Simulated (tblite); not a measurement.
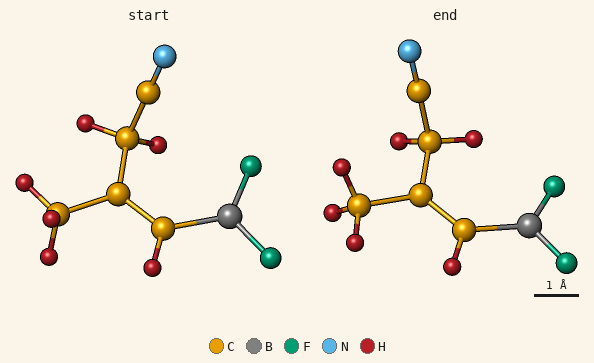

The structure of C₅H₆BF₂N before (left) and after (right) a relaxation, at one scale.

Style: ball-and-stick. Shown at a tilt.

Computed with tblite, GFN2-xTB geometry optimisation, gas phase. 

> Summarise the run.

Over 134 geometry steps the energy falls by 0.716 eV. The N atom moves most after the best rigid fit: 1.22 Å. Largest moves by element: N 1.22 Å, H 1.16 Å, C 0.62 Å, F 0.53 Å, B 0.23 Å. Among the contacts that change: B–F 1.447 → 1.321 Å, B–F 1.427 → 1.325 Å, B–C 1.577 → 1.541 Å, C–C 1.373 → 1.341 Å. Bond angles that change, for instance: F–B–F 119.0° → 113.1°, C–C–C 117.0° → 122.7°, C–C–C 119.7° → 114.1°. Among other motions, groups turn about C–C by about 55°, C–C by about 40°.

Run time: the GFN2-xTB geometry optimisation behind this (15 atoms in its input) took 0.58 s on one thread of Intel Xeon 6975P-C, with a peak memory of 0.18 GiB. The host was shared with other jobs.
